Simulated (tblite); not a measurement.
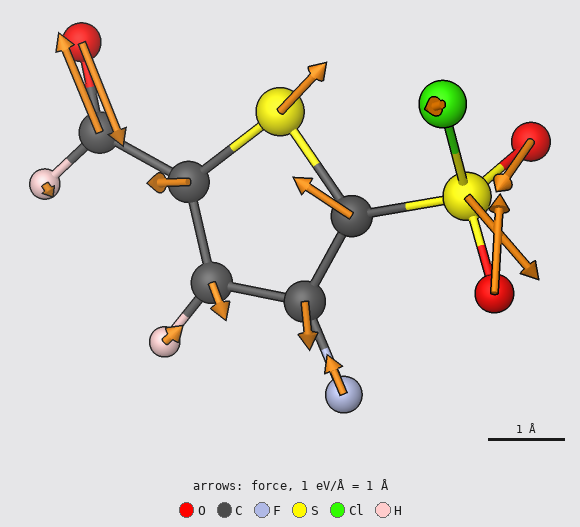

Starting geometry of C$_{5}$H$_{2}$ClFO$_{3}$S$_{2}$ with the computed forces as orange arrows. Style: ball-and-stick. Shown from a free direction.

Level of theory: tblite 0.8.0, GFN2-xTB geometry optimisation, gas phase. 

What follows when this structure is relaxed?

It isn't relaxed: the largest force vector, on O atoms, is 1.50 eV/Å. The final displacements have little in common with the starting forces (cosine between the two patterns 0.17). The largest move after the best rigid fit is that of the Cl atom, 1.31 Å. By element the largest moves are Cl 1.31 Å, O 1.15 Å, F 0.64 Å, H 0.51 Å, S 0.40 Å, C 0.29 Å. Some distances before and after: C–S 1.704 → 1.738 Å, O–S 1.447 → 1.420 Å, C–O 1.221 → 1.201 Å, C–F 1.340 → 1.326 Å. Bond angles that change, for instance: C–S–Cl 109.2° → 100.6°, C–S–O 105.7° → 111.1°, C–C–S 132.6° → 128.7°. Among other motions, torsion angles change about C–S by about 55°. The energy falls by 0.241 eV in 107 geometry steps.
